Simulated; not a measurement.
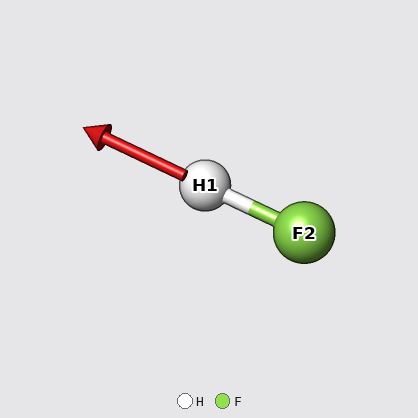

The arrows show one normal mode. Harmonic vibrations computed with RKS PBE0-D4/def2-TZVP at a stationary point of the same level.

Describe the motion.

Mostly F–H stretching.

At what wavenumber does it lie?

4153 cm⁻¹; it is mode 1 of 1 counted from the lowest.

The PBE0-D4/def2-TZVP vibrational analysis behind this (2 atoms in its input) took 0.75 s of wall time on 4 threads (processor not recorded). The program was a development build.
